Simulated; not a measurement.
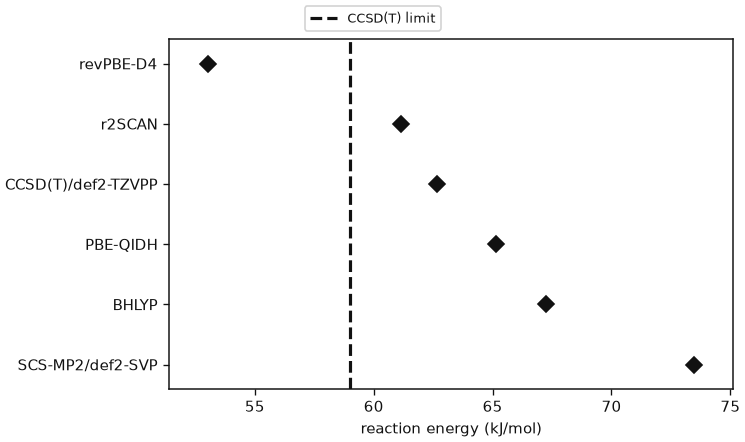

Electronic reaction energy of GeSi₂NH₆F ([F][Ge][N]([SiH3])[SiH3]) [singlet] + InH₂Br ([Br][InH2]) → GeBrF ([F][Ge][Br]) [singlet] + InSi₂NH₈ ([SiH3][N]([SiH3])[InH2]) (SMILES in brackets) at several levels (functionals in def2-TZVPP unless a basis is named), isolated molecules at PBE0-D4 triple-zeta geometries, minima by their frequencies, no zero-point or thermal terms. The line is frozen-core CCSD(T) at the basis limit (MP2 extrapolated from triple and quadruple zeta, plus CCSD(T) less MP2 in a smaller set). PBE-QIDH holds a correlation term that converges slowly with the basis, so part of the distance to the limit is basis error. No dispersion term is added to r2SCAN, PBE-QIDH and BHLYP. The distance of CCSD(T)/def2-TZVPP and SCS-MP2/def2-SVP to the limit includes basis error. Core potentials past Kr.

What do zero-point energy and temperature add?

Zero-point change −2.0 kJ/mol; at 298.15 K and 1 bar the CCSD(T) limit plus thermal terms gives an enthalpy of reaction of 58.0 and a free energy of 49.6 kJ/mol (harmonic PBE0-D4 modes, ideal gas).

What range do the values span, the line included?

From 53.0 kJ/mol (revPBE-D4) to 73.5 kJ/mol (SCS-MP2/def2-SVP).

Note: no scalar relativity up to krypton; outer-core shells are correlated without core-valence functions, which makes the correlated values less sure; spin-orbit coupling is left out, and with In it can shift these values; one conformer of each flexible molecule.
